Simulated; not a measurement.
**PH3S (SMILES [PH3]=S): the vertical energy of the triplet above the singlet, rung by rung**

PH3S has 5 atoms, charge 0, and is taken as a singlet. SMILES: `[PH3]=S`. Geometry: relaxed at GFN2-xTB.

Quantity: the vertical energy of the triplet above the singlet, in eV. The values are calculated.

```json
{"level": "HF/STO-3G", "kind": "Hartree–Fock", "program": "unnamed code", "value (eV)": "5.62", "less FCI/STO-3G": "-0.39", "CPU time (all runs)": "0.45 s"}
{"level": "PBE/STO-3G", "kind": "GGA", "program": "unnamed code", "value (eV)": "5.83", "less FCI/STO-3G": "-0.18", "CPU time (all runs)": "6.1 s"}
{"level": "r2SCAN0/STO-3G", "kind": "hybrid meta-GGA", "program": "unnamed code", "value (eV)": "5.80", "less FCI/STO-3G": "-0.21", "CPU time (all runs)": "33 s"}
{"level": "HSE06/STO-3G", "kind": "range-separated hybrid", "program": "unnamed code", "value (eV)": "5.84", "less FCI/STO-3G": "-0.17", "CPU time (all runs)": "7.3 s"}
{"level": "MP2/STO-3G", "kind": "perturbation theory", "program": "unnamed code", "value (eV)": "6.01", "less FCI/STO-3G": "0.00", "CPU time (all runs)": "0.51 s"}
{"level": "CCSDT/STO-3G", "kind": "coupled cluster or CI", "program": "unnamed code", "value (eV)": "6.01", "less FCI/STO-3G": "0.00", "CPU time (all runs)": "0.88 s"}
{"level": "CCSDTQ/STO-3G", "kind": "coupled cluster or CI", "program": "unnamed code", "value (eV)": "6.01", "less FCI/STO-3G": "0.00", "CPU time (all runs)": "33 s"}
{"level": "FCI/STO-3G", "kind": "exact in the basis", "program": "unnamed code", "value (eV)": "6.01", "less FCI/STO-3G": "0.00", "CPU time (all runs)": "3.9 s"}
```

FCI/STO-3G is exact within its basis and frozen core, so for wave-function methods in that basis the difference is their error; functionals converge differently with the basis, so for them it is only a difference. The values span 5.62 to 6.01 eV. All rows use very small basis sets, so even the best lies far from the true value. Times are those of the runs behind each value, whatever else they computed, on shared processors: orders of magnitude only.

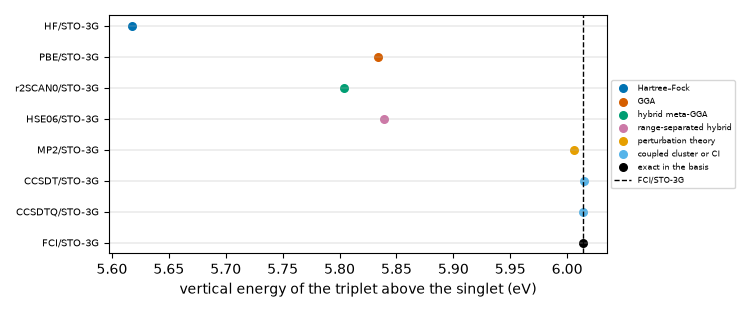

The values of the table, level by level.
